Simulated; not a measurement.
# Minibands of ZrS2/MgBr2 superlattices, part 5 of 5

Wanted: band edges and complex bands along the stacking of ZrS2/MgBr2. The crystals are ZrS2 1T layers and MgBr2 1T layers, on a common net of side 3.83 Å (+4.4 % and +0.0 % against typed lattice constants near PBE's). Layer spacings come from each crystal relaxed along the normal on that net, and the joins take the mean spacing. The stacks are then relaxed. The first steps treat the bulk crystals alone. r2SCAN has lattice constants of its own, so the true strain differs.

r2SCAN+D3(BJ) DFT, plane waves, PAW files (the session's first sound run).

So far, gap on path (eV): step 3 (band edges, strain 0.0436, crystal ZrS2 1T layers) 1.35; step 5 (the bulk crystal and its band edges, strain 0, crystal MgBr2 1T layers) 5.20; step 7 (band edges of the superlattice, atomic layers of each crystal 3×12) 1.83; step 10 (band edges of the superlattice, atomic layers of each crystal 3×6) 1.82.

## 13. Band edges of the superlattice, atomic layers of each crystal 6×3

This step: r2SCAN DFT, plane waves, PAW files.

Another period, with its own band edges.

Contents of input.yaml:

```yaml
crystal:
  lattice:
    - [3.83, 0.0, 0.0]
    - [-1.915, 3.3168772965, 0.0]
    - [0.0, 0.0, 17.7025075922]
  atoms:
    - { symbol: S, position: [0.3333333333, 0.6666666667, 0.0] }
    - { symbol: Zr, position: [0.0, 0.0, 0.0770856295] }
    - { symbol: S, position: [0.6666666667, 0.3333333333, 0.1541712591] }
    - { symbol: S, position: [0.3333333333, 0.6666666667, 0.3230261492] }
    - { symbol: Zr, position: [0.0, 0.0, 0.4001117787] }
    - { symbol: S, position: [0.6666666667, 0.3333333333, 0.4771974083] }
    - { symbol: Br, position: [0.3333333333, 0.6666666667, 0.6540709144] }
    - { symbol: Mg, position: [0.0, 0.0, 0.7385987041] }
    - { symbol: Br, position: [0.6666666667, 0.3333333333, 0.8231264939] }
kpoints:
  mp_grid: { grid: [8, 8, 2] }
  band_path: { path: [VBM, CBM], npoints: 24 }
scf:
  occupations: { method: fixed }
  max_iter: 120
hamiltonian:
  xc: r2scan
output:
  eigenvalues: true
  write_potential: true
  write_density: true
  volumetric_format: npy
```

On the command line:

```bash
$ dft run input.yaml --threads 4 --pin off --max-ram 10240MiB --backend cpu --events-out ev --progress --plain --runs-dir out
```

Numbers of over 12 decimals in the logs are rounded to 6 here.

Output:

```text
[...]
Crystal: 9 atoms, lattice volume = 224.886 Å³
Basis set: ecut = 500 eV, 5651 PW (Γ), exchange–correlation on 120×120×540 points (64 copies of the dense FFT grid, shifted against one another)
Bands: 45, of which v1, the nominal top of the filled ones, is band 36 counted from 1 (35 counted from 0)
Symmetry: 12 space group operations
[...]
k-points: 20 of 128
[...]
--- Band table (eV; the first three rows and the last of 20) ---
  k-point 0: bands = [... 32 lower, 4.7216, 4.7970, 4.7970, 5.0914, 6.8381, 6.8381, 6.8610, 6.8610, ... 5 higher]
  k-point 1: bands = [... 32 lower, 4.7223, 4.7964, 4.7964, 4.9288, 6.8380, 6.8380, 6.8610, 6.8610, ... 5 higher]
  k-point 2: bands = [... 32 lower, 4.3864, 4.4827, 4.4910, 5.1156, 6.9566, 7.0126, 7.2637, 7.2868, ... 5 higher]
  k-point 19: bands = [... 32 lower, 3.3700, 3.5680, 3.7553, 3.8322, 7.2780, 7.3325, 8.2367, 8.3147, ... 5 higher]
[key lines of the parts left out:]
SCF converged after 8 iterations
Free energy (F): -19541.142559 eV
Fermi energy:    5.115581 eV
```

Run time: 43 s. Hardware: 4 threads of AMD EPYC 7R43, shared host; peak memory 1.2 GiB; 2.8 min of CPU time.

The electronic bands at the labelled points (eV, zero at the Fermi level (highest filled level under fixed occupations); v1 is the highest filled band, c1 the lowest empty one):

```
point     v4     v3     v2     v1    c1    c2    c3    c4
  VBM  -0.79  -0.65  -0.59   0.01  1.94  1.98  2.02  2.03
  CBM  -1.41  -1.30  -1.29  -0.80  1.61  1.63  3.16  3.17
```

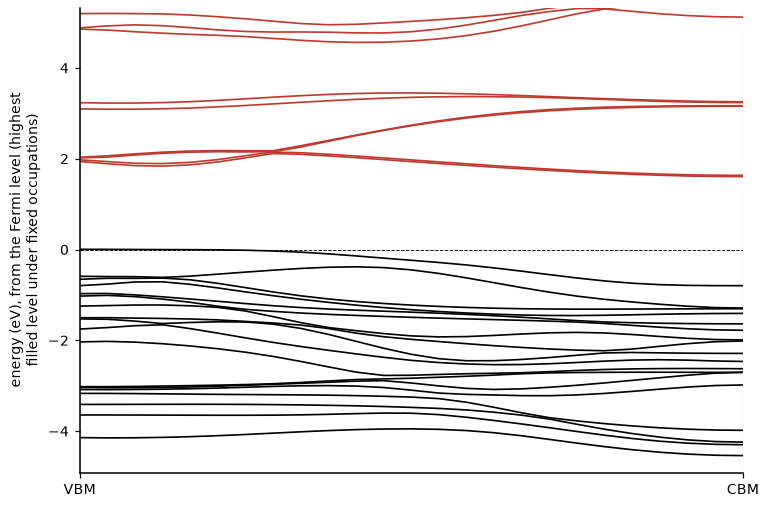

Electronic bands along the path; lines of filled and empty bands in two colours.

The searched edges give 1.60 eV, against 1.61 eV on the mesh.

## 14. Minibands and complex bands along the stacking, atomic layers of each crystal 6×3

This step: r2SCAN DFT, plane waves, PAW files; complex bands by layer matching along the plane's normal.

The whole cell is now the period, so open channels are minibands and Im kz is the decay through the stack.

input.yaml, as its differences from that of step 13:

```diff
@@ -17,3 +17,2 @@
   mp_grid: { grid: [8, 8, 2] }
-  band_path: { path: [VBM, CBM], npoints: 24 }
 scf:
@@ -25,4 +24,6 @@
   eigenvalues: true
-  write_potential: true
-  write_density: true
-  volumetric_format: npy
+  transmission:
+    leads: [[0, 0]]
+    kpoints: [[0.0, 0.0], [0.0, -0.5]]
+    e_range: [-1.5, 3.1]
+    de: 0.07
```

Output:

```text
[...]
Crystal: 9 atoms, lattice volume = 224.886 Å³
Basis set: ecut = 500 eV, 5651 PW (Γ), exchange–correlation on 120×120×540 points (64 copies of the dense FFT grid, shifted against one another)
Bands: 45, of which v1, the nominal top of the filled ones, is band 36 counted from 1 (35 counted from 0)
Symmetry: 12 space group operations
[...]
k-points: 20 of 128
[...]
k-point 2: bands = [... 32 lower, 4.3864, 4.4827, 4.4910, 5.1156, 6.9566, 7.0126, 7.2637, 7.2868, ... 5 higher]
  k-point 19: bands = [... 32 lower, 3.3700, 3.5680, 3.7553, 3.8322, 7.2780, 7.3325, 8.2367, 8.3147, ... 5 higher]
--- Transmission ---
  basis      : 127 plane waves across, 29 finite elements along
  points     : 2, as listed
[...]
channels       : 0.000000e0 a spin
[...]
slowest decay  : 0.2358 /Å at (0.0000, 0.0000)
[key lines of the parts left out:]
SCF converged after 8 iterations
Free energy (F): -19541.142559 eV
Fermi energy:    5.115581 eV
```

Wall time 27 s (4 threads); peak memory 1.3 GiB; 91 s of CPU time.

At the listed wavevectors the last open channel is at -0.03 eV and the next at +2.98 eV on the grid, wider than the gap, since narrow bands can fall between grid energies. At +0.81 eV, the grid energy nearest the filling level (the middle of the gap on the SCF mesh), the slowest state at the listed wavevectors decays with κ = 0.236 Å⁻¹, its amplitude falling by e over 4.2 Å.

## 15. A check of the settings

This step: r2SCAN DFT, plane waves, PAW files; complex bands by layer matching along the plane's normal; changed: kpoints.mp_grid.kspacing = 0.3.

This run repeats an earlier one, its twin (the minibands run), with one setting changed (kpoints.mp_grid.kspacing; files written aside). The setting was drawn as a possible misstep, on purpose.

input.yaml, as its differences from that of step 14:

```diff
@@ -16,3 +16,3 @@
 kpoints:
-  mp_grid: { grid: [8, 8, 2] }
+  mp_grid: { grid: [8, 8, 2], kspacing: 0.3 }
 scf:
```

Output:

```text
Error: invalid value for `kpoints.mp_grid.kspacing`: mutually exclusive with `grid` — set one or the other
```

Wall time 0.23 s (4 threads); peak memory 0.12 GiB.

The input was rejected at the start.

The program's message: “Error: invalid value for `kpoints.mp_grid.kspacing`: mutually exclusive with `grid` — set one or the other”

The change that led to it: kpoints.mp_grid.kspacing = 0.3.

## 16. Summary of results

| Item | Value |
| --- | --- |
| gap, 3+12 layers | 1.83 eV |
| gap, 3+6 layers | 1.82 eV |
| gap, 6+3 layers | 1.60 eV |
| least decay at +0.95 eV, listed points, 3+12 layers | 0.280 Å⁻¹ |
| least decay at +0.95 eV, listed points, 3+6 layers | 0.266 Å⁻¹ |
| least decay at +0.81 eV, listed points, 6+3 layers | 0.236 Å⁻¹ |

The gap is smallest for 6+3 layers and largest for 3+12, a spread of 0.22 eV (1.60 to 1.83 eV). Both layers differ between these two. Thickening the second crystal alone, from 6 to 12 planes, takes the gap from 1.82 to 1.83 eV. r2SCAN still narrows gaps, if less than LDA and GGA do.

[Logs are printed without paths, hosts, clocks, repeated set-up lines and the standing remarks that a program may print on its own settings, such as how far it seeks lower states.]

[Hosts, paths, dates, database ids (printed as entryN), source tags and the programs' standing remarks are cut or masked in the printed files.]
